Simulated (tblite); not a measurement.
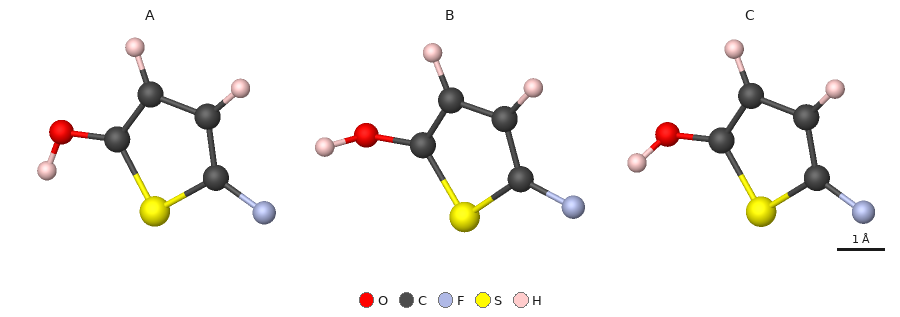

3 geometries from one relaxation of C$_{4}$H$_{3}$FOS, in shuffled order. A ball-and-stick model, seen at a tilt.

Method: GFN2-xTB geometry optimisation, gas phase (tblite 0.8.0). 

### Order the frames from highest to lowest energy.

B, C, A. They are steps 0, 26, 61, at +15.4 kcal/mol, +2.10 kcal/mol relative to the last. An H atom moves most after the best rigid fit: 0.85 Å. Largest moves by element: H 0.85 Å, O 0.33 Å, F 0.30 Å, S 0.29 Å, C 0.26 Å. Some distances before and after: C–O 1.426 → 1.345 Å, C–S 1.809 → 1.737 Å, C–C 1.360 → 1.418 Å, H–O 1.018 → 0.964 Å. Among the angles between lasting bonds that change: C–O–H 120.7° → 111.1°, F–C–S 124.9° → 119.4°, O–C–S 125.2° → 121.6°. Groups turn about C–O by about 85°. The energy falls by 15.4 kcal/mol in 61 geometry steps. The run took 0.32 s on 1 thread of Arm Neoverse V1 (shared host).
